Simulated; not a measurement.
# Molecular dynamics, with input and output: C₂H₇NSiZn (part 1 of 3)

C₂H₇NSiZn, computed with RHF/def2-SVP.

It belongs to a series of runs on one base structure; here: dynamics from the highest image of the converged band.

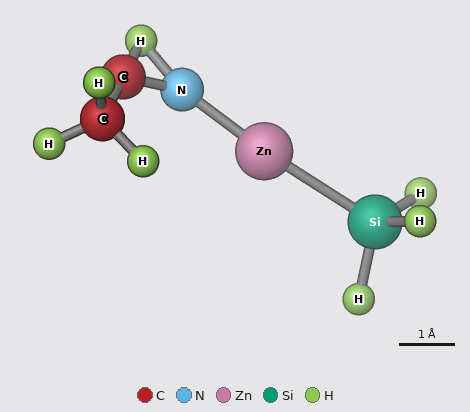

The input geometry (ball-and-stick view, seen at a tilt). Sticks mark near contacts. Bond lengths as drawn: C–C 1.50 Å, C–H 1.09 to 1.23 Å, C–N 1.30 Å, H–N 1.22 Å, H–Si 1.49 Å, N–Zn 1.89 Å and Si–Zn 2.44 Å.

## The input
```yaml
crystal:
  periodic: [false, false, false]
  atoms:
    - { symbol: C, position_ang: [0.389247, -1.82315, 1.85587] }
    - { symbol: C, position_ang: [-0.272773, -0.529464, 2.209723] }
    - { symbol: "N", position_ang: [-0.491711, 0.409638, 1.342952] }
    - { symbol: Zn, position_ang: [-0.242516, 0.806742, -0.491336] }
    - { symbol: Si, position_ang: [-0.077824, 1.610976, -2.789306] }
    - { symbol: H, position_ang: [0.612044, -1.844431, 0.776591] }
    - { symbol: H, position_ang: [-0.252712, -2.667878, 2.113075] }
    - { symbol: H, position_ang: [1.317376, -1.938273, 2.419949] }
    - { symbol: H, position_ang: [-0.78166, 0.551397, 2.516549] }
    - { symbol: H, position_ang: [-0.532855, 3.021969, -2.915521] }
    - { symbol: H, position_ang: [-0.910971, 0.794805, -3.713287] }
    - { symbol: H, position_ang: [1.321458, 1.55257, -3.291357] }
basis:
  gaussian: { orbitals: def2-SVP }
hamiltonian:
  xc: hf
md:
  timestep: 0.5
  n_steps: 200
  ensemble: nve
  temperature: 100.0
  initial_velocities: maxwell_boltzmann
  seed: 4147
```

Machine: 2 threads of Intel Xeon (Sapphire Rapids), 16 GiB of memory available, shared host.

Launched with:
```bash
dft run input.yaml --threads 2 --pin off --max-ram 3072MiB --backend cpu --events-out ev --progress --plain --runs-dir out
```

## The program's output
```
Engine: dft, x86_64-unknown-linux-gnu
Functional definition: HF
  exchange = exact_x
  correlation = 0
1365 factors; integrals over basis functions are off by at most 3.4e-4 eV
mean field evaluation 1: about -59872.3971 eV, gradient 3.3e1 eV
mean field evaluation 2: about -59872.6246 eV, gradient 3.3e1 eV
mean field evaluation 4: about -59875.9139 eV, gradient 5.1e0 eV
mean field evaluation 8: about -59876.0141 eV, gradient 4.4e-1 eV
mean field -59876.01534143 eV, -2200.4029783768 hartree, gradient 4.3e-5 eV, S^2 0.000000; 0 other end points of the search recorded, 0 dependent functions left out
the calculation of the forces begins
reference -59876.01534143 eV, -2200.4029783768 hartree; 35, 35 occupied and 91, 91 virtual orbitals, 1365 factors
md step     0: t =     0.00 fs  T =   100.0 K  F+E_penalty+E_count = -59876.01534143 eV  E_kin = 0.129260 eV  conserved = -59875.88608144 eV  (42 SCF iters)
these checks for a lower state are left out or cut short: starts, cluster_reference, orbital_swaps, neighbouring_geometries, increment
1365 factors; integrals over basis functions are off by at most 3.3e-4 eV
mean field evaluation 16: about -59876.0111 eV, gradient 1.3e-3 eV
mean field -59876.01107910 eV, -2200.4028217390 hartree, gradient 3.1e-5 eV, S^2 0.000000; 0 other end points of the search recorded, 0 dependent functions left out
the calculation of the forces begins
reference -59876.01107910 eV, -2200.4028217390 hartree; 35, 35 occupied and 91, 91 virtual orbitals, 1365 factors
md step     1: t =     0.50 fs  T =    96.7 K  F+E_penalty+E_count = -59876.01107910 eV  E_kin = 0.125052 eV  conserved = -59875.88602711 eV  (37 SCF iters)
[... from here on the SCF iterations and repeated set-up lines of each step are left out, up to the last step ...]
md step     2: t =     1.00 fs  T =    87.7 K  F+E_penalty+E_count = -59875.99926234 eV  E_kin = 0.113412 eV  conserved = -59875.88585048 eV  (35 SCF iters)
md step     3: t =     1.50 fs  T =    75.1 K  F+E_penalty+E_count = -59875.98271452 eV  E_kin = 0.097119 eV  conserved = -59875.88559526 eV  (36 SCF iters)
md step     4: t =     2.00 fs  T =    62.0 K  F+E_penalty+E_count = -59875.96547262 eV  E_kin = 0.080141 eV  conserved = -59875.88533123 eV  (36 SCF iters)
md step     5: t =     2.50 fs  T =    51.5 K  F+E_penalty+E_count = -59875.95169786 eV  E_kin = 0.066569 eV  conserved = -59875.88512900 eV  (36 SCF iters)
md step     6: t =     3.00 fs  T =    46.1 K  F+E_penalty+E_count = -59875.94457987 eV  E_kin = 0.059547 eV  conserved = -59875.88503297 eV  (36 SCF iters)
md step     7: t =     3.50 fs  T =    46.9 K  F+E_penalty+E_count = -59875.94566224 eV  E_kin = 0.060621 eV  conserved = -59875.88504145 eV  (36 SCF iters)
md step     8: t =     4.00 fs  T =    54.0 K  F+E_penalty+E_count = -59875.95486390 eV  E_kin = 0.069754 eV  conserved = -59875.88510980 eV  (35 SCF iters)
md step     9: t =     4.50 fs  T =    66.5 K  F+E_penalty+E_count = -59875.97116997 eV  E_kin = 0.086003 eV  conserved = -59875.88516706 eV  (35 SCF iters)
md step    10: t =     5.00 fs  T =    84.0 K  F+E_penalty+E_count = -59875.99373464 eV  E_kin = 0.108595 eV  conserved = -59875.88513954 eV  (41 SCF iters)
md step    11: t =     5.50 fs  T =   106.8 K  F+E_penalty+E_count = -59876.02304749 eV  E_kin = 0.138079 eV  conserved = -59875.88496874 eV  (42 SCF iters)
md step    12: t =     6.00 fs  T =   137.1 K  F+E_penalty+E_count = -59876.06187830 eV  E_kin = 0.177254 eV  conserved = -59875.88462450 eV  (40 SCF iters)
md step    13: t =     6.50 fs  T =   179.2 K  F+E_penalty+E_count = -59876.11580278 eV  E_kin = 0.231686 eV  conserved = -59875.88411687 eV  (40 SCF iters)
md step    14: t =     7.00 fs  T =   239.5 K  F+E_penalty+E_count = -59876.19312722 eV  E_kin = 0.309610 eV  conserved = -59875.88351708 eV  (40 SCF iters)
md step    15: t =     7.50 fs  T =   325.6 K  F+E_penalty+E_count = -59876.30391405 eV  E_kin = 0.420927 eV  conserved = -59875.88298754 eV  (39 SCF iters)
md step    16: t =     8.00 fs  T =   444.7 K  F+E_penalty+E_count = -59876.45768126 eV  E_kin = 0.574883 eV  conserved = -59875.88279865 eV  (38 SCF iters)
md step    17: t =     8.50 fs  T =   600.6 K  F+E_penalty+E_count = -59876.65956124 eV  E_kin = 0.776296 eV  conserved = -59875.88326496 eV  (37 SCF iters)
md step    18: t =     9.00 fs  T =   790.1 K  F+E_penalty+E_count = -59876.90579971 eV  E_kin = 1.021254 eV  conserved = -59875.88454554 eV  (37 SCF iters)
md step    19: t =     9.50 fs  T =  1001.8 K  F+E_penalty+E_count = -59877.18131790 eV  E_kin = 1.294928 eV  conserved = -59875.88638987 eV  (37 SCF iters)
md step    20: t =    10.00 fs  T =  1218.1 K  F+E_penalty+E_count = -59877.46267671 eV  E_kin = 1.574512 eV  conserved = -59875.88816453 eV  (37 SCF iters)
md step    21: t =    10.50 fs  T =  1420.8 K  F+E_penalty+E_count = -59877.72592818 eV  E_kin = 1.836465 eV  conserved = -59875.88946304 eV  (37 SCF iters)
md step    22: t =    11.00 fs  T =  1594.5 K  F+E_penalty+E_count = -59877.95172782 eV  E_kin = 2.061021 eV  conserved = -59875.89070643 eV  (40 SCF iters)
md step    23: t =    11.50 fs  T =  1724.1 K  F+E_penalty+E_count = -59878.12102743 eV  E_kin = 2.228543 eV  conserved = -59875.89248480 eV  (36 SCF iters)
md step    24: t =    12.00 fs  T =  1791.2 K  F+E_penalty+E_count = -59878.20963495 eV  E_kin = 2.315356 eV  conserved = -59875.89427863 eV  (37 SCF iters)
md step    25: t =    12.50 fs  T =  1780.1 K  F+E_penalty+E_count = -59878.19579654 eV  E_kin = 2.300935 eV  conserved = -59875.89486141 eV  (37 SCF iters)
md step    26: t =    13.00 fs  T =  1687.7 K  F+E_penalty+E_count = -59878.07535849 eV  E_kin = 2.181571 eV  conserved = -59875.89378729 eV  (39 SCF iters)
md step    27: t =    13.50 fs  T =  1528.1 K  F+E_penalty+E_count = -59877.86686207 eV  E_kin = 1.975200 eV  conserved = -59875.89166175 eV  (39 SCF iters)
md step    28: t =    14.00 fs  T =  1325.9 K  F+E_penalty+E_count = -59877.60317456 eV  E_kin = 1.713835 eV  conserved = -59875.88933968 eV  (38 SCF iters)
md step    29: t =    14.50 fs  T =  1108.1 K  F+E_penalty+E_count = -59877.31967816 eV  E_kin = 1.432330 eV  conserved = -59875.88734813 eV  (39 SCF iters)
md step    30: t =    15.00 fs  T =   898.2 K  F+E_penalty+E_count = -59877.04681836 eV  E_kin = 1.160982 eV  conserved = -59875.88583624 eV  (39 SCF iters)
md step    31: t =    15.50 fs  T =   714.2 K  F+E_penalty+E_count = -59876.80793501 eV  E_kin = 0.923191 eV  conserved = -59875.88474418 eV  (40 SCF iters)
md step    32: t =    16.00 fs  T =   569.5 K  F+E_penalty+E_count = -59876.62007177 eV  E_kin = 0.736103 eV  conserved = -59875.88396916 eV  (40 SCF iters)
md step    33: t =    16.50 fs  T =   473.4 K  F+E_penalty+E_count = -59876.49537668 eV  E_kin = 0.611902 eV  conserved = -59875.88347501 eV  (39 SCF iters)
md step    34: t =    17.00 fs  T =   431.8 K  F+E_penalty+E_count = -59876.44147394 eV  E_kin = 0.558104 eV  conserved = -59875.88336966 eV  (39 SCF iters)
md step    35: t =    17.50 fs  T =   445.4 K  F+E_penalty+E_count = -59876.45971496 eV  E_kin = 0.575745 eV  conserved = -59875.88396983 eV  (40 SCF iters)
md step    36: t =    18.00 fs  T =   506.5 K  F+E_penalty+E_count = -59876.54054947 eV  E_kin = 0.654738 eV  conserved = -59875.88581147 eV  (39 SCF iters)
md step    37: t =    18.50 fs  T =   593.3 K  F+E_penalty+E_count = -59876.65631275 eV  E_kin = 0.766883 eV  conserved = -59875.88942936 eV  (39 SCF iters)
md step    38: t =    19.00 fs  T =   666.3 K  F+E_penalty+E_count = -59876.75568744 eV  E_kin = 0.861239 eV  conserved = -59875.89444820 eV  (39 SCF iters)
md step    39: t =    19.50 fs  T =   678.3 K  F+E_penalty+E_count = -59876.77434181 eV  E_kin = 0.876712 eV  conserved = -59875.89763001 eV  (40 SCF iters)
md step    40: t =    20.00 fs  T =   615.1 K  F+E_penalty+E_count = -59876.68748283 eV  E_kin = 0.795039 eV  conserved = -59875.89244376 eV  (38 SCF iters)
md step    41: t =    20.50 fs  T =   555.1 K  F+E_penalty+E_count = -59876.59602491 eV  E_kin = 0.717575 eV  conserved = -59875.87845035 eV  (38 SCF iters)
md step    42: t =    21.00 fs  T =   644.6 K  F+E_penalty+E_count = -59876.70636799 eV  E_kin = 0.833180 eV  conserved = -59875.87318763 eV  (38 SCF iters)
md step    43: t =    21.50 fs  T =   928.1 K  F+E_penalty+E_count = -59877.08707563 eV  E_kin = 1.199605 eV  conserved = -59875.88747062 eV  (40 SCF iters)
md step    44: t =    22.00 fs  T =  1265.0 K  F+E_penalty+E_count = -59877.53805513 eV  E_kin = 1.635156 eV  conserved = -59875.90289870 eV  (36 SCF iters)
md step    45: t =    22.50 fs  T =  1486.0 K  F+E_penalty+E_count = -59877.82672655 eV  E_kin = 1.920858 eV  conserved = -59875.90586882 eV  (36 SCF iters)
md step    46: t =    23.00 fs  T =  1535.3 K  F+E_penalty+E_count = -59877.88535330 eV  E_kin = 1.984501 eV  conserved = -59875.90085247 eV  (36 SCF iters)
md step    47: t =    23.50 fs  T =  1450.1 K  F+E_penalty+E_count = -59877.76906969 eV  E_kin = 1.874342 eV  conserved = -59875.89472749 eV  (36 SCF iters)
md step    48: t =    24.00 fs  T =  1291.6 K  F+E_penalty+E_count = -59877.55978994 eV  E_kin = 1.669582 eV  conserved = -59875.89020772 eV  (36 SCF iters)
md step    49: t =    24.50 fs  T =  1109.5 K  F+E_penalty+E_count = -59877.32158914 eV  E_kin = 1.434155 eV  conserved = -59875.88743397 eV  (36 SCF iters)
md step    50: t =    25.00 fs  T =   935.4 K  F+E_penalty+E_count = -59877.09493259 eV  E_kin = 1.209074 eV  conserved = -59875.88585843 eV  (36 SCF iters)
md step    51: t =    25.50 fs  T =   787.8 K  F+E_penalty+E_count = -59876.90323446 eV  E_kin = 1.018268 eV  conserved = -59875.88496638 eV  (37 SCF iters)
md step    52: t =    26.00 fs  T =   677.4 K  F+E_penalty+E_count = -59876.75999908 eV  E_kin = 0.875582 eV  conserved = -59875.88441719 eV  (37 SCF iters)
md step    53: t =    26.50 fs  T =   610.9 K  F+E_penalty+E_count = -59876.67373126 eV  E_kin = 0.789701 eV  conserved = -59875.88402991 eV  (37 SCF iters)
md step    54: t =    27.00 fs  T =   593.2 K  F+E_penalty+E_count = -59876.65054108 eV  E_kin = 0.766776 eV  conserved = -59875.88376505 eV  (36 SCF iters)
md step    55: t =    27.50 fs  T =   627.3 K  F+E_penalty+E_count = -59876.69463424 eV  E_kin = 0.810890 eV  conserved = -59875.88374400 eV  (36 SCF iters)
md step    56: t =    28.00 fs  T =   713.4 K  F+E_penalty+E_count = -59876.80641642 eV  E_kin = 0.922100 eV  conserved = -59875.88431651 eV  (37 SCF iters)
md step    57: t =    28.50 fs  T =   844.2 K  F+E_penalty+E_count = -59876.97733576 eV  E_kin = 1.091178 eV  conserved = -59875.88615747 eV  (36 SCF iters)
md step    58: t =    29.00 fs  T =   998.0 K  F+E_penalty+E_count = -59877.18032714 eV  E_kin = 1.290018 eV  conserved = -59875.89030900 eV  (36 SCF iters)
md step    59: t =    29.50 fs  T =  1128.1 K  F+E_penalty+E_count = -59877.35606553 eV  E_kin = 1.458242 eV  conserved = -59875.89782310 eV  (35 SCF iters)
md step    60: t =    30.00 fs  T =  1156.4 K  F+E_penalty+E_count = -59877.40265139 eV  E_kin = 1.494814 eV  conserved = -59875.90783734 eV  (35 SCF iters)
md step    61: t =    30.50 fs  T =   996.8 K  F+E_penalty+E_count = -59877.20094921 eV  E_kin = 1.288464 eV  conserved = -59875.91248518 eV  (36 SCF iters)
md step    62: t =    31.00 fs  T =   655.8 K  F+E_penalty+E_count = -59876.74351334 eV  E_kin = 0.847736 eV  conserved = -59875.89577703 eV  (35 SCF iters)
md step    63: t =    31.50 fs  T =   364.8 K  F+E_penalty+E_count = -59876.33559556 eV  E_kin = 0.471536 eV  conserved = -59875.86405959 eV  (37 SCF iters)
md step    64: t =    32.00 fs  T =   438.3 K  F+E_penalty+E_count = -59876.43322726 eV  E_kin = 0.566607 eV  conserved = -59875.86662073 eV  (36 SCF iters)
md step    65: t =    32.50 fs  T =   851.1 K  F+E_penalty+E_count = -59877.00003671 eV  E_kin = 1.100092 eV  conserved = -59875.89994457 eV  (37 SCF iters)
md step    66: t =    33.00 fs  T =  1266.2 K  F+E_penalty+E_count = -59877.55176776 eV  E_kin = 1.636648 eV  conserved = -59875.91511980 eV  (40 SCF iters)
md step    67: t =    33.50 fs  T =  1464.8 K  F+E_penalty+E_count = -59877.80274248 eV  E_kin = 1.893363 eV  conserved = -59875.90937981 eV  (35 SCF iters)
md step    68: t =    34.00 fs  T =  1454.1 K  F+E_penalty+E_count = -59877.77881282 eV  E_kin = 1.879628 eV  conserved = -59875.89918484 eV  (36 SCF iters)
md step    69: t =    34.50 fs  T =  1325.0 K  F+E_penalty+E_count = -59877.60449894 eV  E_kin = 1.712659 eV  conserved = -59875.89183986 eV  (36 SCF iters)
md step    70: t =    35.00 fs  T =  1155.2 K  F+E_penalty+E_count = -59877.38107375 eV  E_kin = 1.493269 eV  conserved = -59875.88780426 eV  (36 SCF iters)
md step    71: t =    35.50 fs  T =   991.5 K  F+E_penalty+E_count = -59877.16742179 eV  E_kin = 1.281561 eV  conserved = -59875.88586064 eV  (36 SCF iters)
md step    72: t =    36.00 fs  T =   857.3 K  F+E_penalty+E_count = -59876.99307182 eV  E_kin = 1.108112 eV  conserved = -59875.88495994 eV  (37 SCF iters)
md step    73: t =    36.50 fs  T =   764.1 K  F+E_penalty+E_count = -59876.87223855 eV  E_kin = 0.987738 eV  conserved = -59875.88450017 eV  (37 SCF iters)
md step    74: t =    37.00 fs  T =   718.1 K  F+E_penalty+E_count = -59876.81241789 eV  E_kin = 0.928190 eV  conserved = -59875.88422779 eV  (38 SCF iters)
md step    75: t =    37.50 fs  T =   722.6 K  F+E_penalty+E_count = -59876.81811638 eV  E_kin = 0.933990 eV  conserved = -59875.88412601 eV  (38 SCF iters)
md step    76: t =    38.00 fs  T =   778.8 K  F+E_penalty+E_count = -59876.89109388 eV  E_kin = 1.006727 eV  conserved = -59875.88436662 eV  (37 SCF iters)
md step    77: t =    38.50 fs  T =   883.8 K  F+E_penalty+E_count = -59877.02779200 eV  E_kin = 1.142461 eV  conserved = -59875.88533070 eV  (38 SCF iters)
md step    78: t =    39.00 fs  T =  1025.9 K  F+E_penalty+E_count = -59877.21373572 eV  E_kin = 1.326066 eV  conserved = -59875.88767012 eV  (38 SCF iters)
md step    79: t =    39.50 fs  T =  1177.5 K  F+E_penalty+E_count = -59877.41431232 eV  E_kin = 1.522029 eV  conserved = -59875.89228322 eV  (38 SCF iters)
md step    80: t =    40.00 fs  T =  1287.0 K  F+E_penalty+E_count = -59877.56331071 eV  E_kin = 1.663628 eV  conserved = -59875.89968318 eV  (38 SCF iters)
md step    81: t =    40.50 fs  T =  1278.9 K  F+E_penalty+E_count = -59877.56073632 eV  E_kin = 1.653166 eV  conserved = -59875.90757058 eV  (38 SCF iters)
md step    82: t =    41.00 fs  T =  1090.6 K  F+E_penalty+E_count = -59877.31658643 eV  E_kin = 1.409683 eV  conserved = -59875.90690364 eV  (38 SCF iters)
md step    83: t =    41.50 fs  T =   770.7 K  F+E_penalty+E_count = -59876.88392664 eV  E_kin = 0.996227 eV  conserved = -59875.88769939 eV  (38 SCF iters)
md step    84: t =    42.00 fs  T =   540.6 K  F+E_penalty+E_count = -59876.56569930 eV  E_kin = 0.698774 eV  conserved = -59875.86692537 eV  (40 SCF iters)
md step    85: t =    42.50 fs  T =   599.0 K  F+E_penalty+E_count = -59876.65080975 eV  E_kin = 0.774278 eV  conserved = -59875.87653158 eV  (39 SCF iters)
md step    86: t =    43.00 fs  T =   859.8 K  F+E_penalty+E_count = -59877.01028446 eV  E_kin = 1.111317 eV  conserved = -59875.89896749 eV  (39 SCF iters)
md step    87: t =    43.50 fs  T =  1085.7 K  F+E_penalty+E_count = -59877.30909088 eV  E_kin = 1.403344 eV  conserved = -59875.90574690 eV  (38 SCF iters)
md step    88: t =    44.00 fs  T =  1162.2 K  F+E_penalty+E_count = -59877.40250387 eV  E_kin = 1.502268 eV  conserved = -59875.90023610 eV  (40 SCF iters)
md step    89: t =    44.50 fs  T =  1116.4 K  F+E_penalty+E_count = -59877.33606401 eV  E_kin = 1.443022 eV  conserved = -59875.89304197 eV  (38 SCF iters)
md step    90: t =    45.00 fs  T =  1015.8 K  F+E_penalty+E_count = -59877.20128249 eV  E_kin = 1.313067 eV  conserved = -59875.88821501 eV  (38 SCF iters)
md step    91: t =    45.50 fs  T =   913.0 K  F+E_penalty+E_count = -59877.06587298 eV  E_kin = 1.180137 eV  conserved = -59875.88573567 eV  (37 SCF iters)
md step    92: t =    46.00 fs  T =   836.9 K  F+E_penalty+E_count = -59876.96645756 eV  E_kin = 1.081787 eV  conserved = -59875.88467059 eV  (37 SCF iters)
md step    93: t =    46.50 fs  T =   800.7 K  F+E_penalty+E_count = -59876.91933377 eV  E_kin = 1.035044 eV  conserved = -59875.88429013 eV  (38 SCF iters)
md step    94: t =    47.00 fs  T =   809.3 K  F+E_penalty+E_count = -59876.93039369 eV  E_kin = 1.046162 eV  conserved = -59875.88423174 eV  (38 SCF iters)
md step    95: t =    47.50 fs  T =   863.3 K  F+E_penalty+E_count = -59877.00035379 eV  E_kin = 1.115935 eV  conserved = -59875.88441851 eV  (37 SCF iters)
md step    96: t =    48.00 fs  T =   960.1 K  F+E_penalty+E_count = -59877.12595940 eV  E_kin = 1.240993 eV  conserved = -59875.88496630 eV  (36 SCF iters)
md step    97: t =    48.50 fs  T =  1092.6 K  F+E_penalty+E_count = -59877.29837485 eV  E_kin = 1.412249 eV  conserved = -59875.88612598 eV  (35 SCF iters)
md step    98: t =    49.00 fs  T =  1246.6 K  F+E_penalty+E_count = -59877.49962766 eV  E_kin = 1.611405 eV  conserved = -59875.88822226 eV  (34 SCF iters)
md step    99: t =    49.50 fs  T =  1397.7 K  F+E_penalty+E_count = -59877.69813688 eV  E_kin = 1.806655 eV  conserved = -59875.89148163 eV  (35 SCF iters)
md step   100: t =    50.00 fs  T =  1509.0 K  F+E_penalty+E_count = -59877.84614703 eV  E_kin = 1.950592 eV  conserved = -59875.89555548 eV  (35 SCF iters)
md step   101: t =    50.50 fs  T =  1537.6 K  F+E_penalty+E_count = -59877.88619368 eV  E_kin = 1.987485 eV  conserved = -59875.89870859 eV  (35 SCF iters)
md step   102: t =    51.00 fs  T =  1454.1 K  F+E_penalty+E_count = -59877.77730448 eV  E_kin = 1.879589 eV  conserved = -59875.89771579 eV  (35 SCF iters)
md step   103: t =    51.50 fs  T =  1275.0 K  F+E_penalty+E_count = -59877.53902266 eV  E_kin = 1.648044 eV  conserved = -59875.89097873 eV  (35 SCF iters)
md step   104: t =    52.00 fs  T =  1071.2 K  F+E_penalty+E_count = -59877.26810356 eV  E_kin = 1.384676 eV  conserved = -59875.88342719 eV  (36 SCF iters)
md step   105: t =    52.50 fs  T =   918.5 K  F+E_penalty+E_count = -59877.06960674 eV  E_kin = 1.187226 eV  conserved = -59875.88238092 eV  (36 SCF iters)
```

Time and hardware: the run behind this (12 atoms in its input) took 6.4 min (wall time) on 2 threads of Intel Xeon Platinum 8488C (Sapphire Rapids). The machine was shared, and the program was a development build.
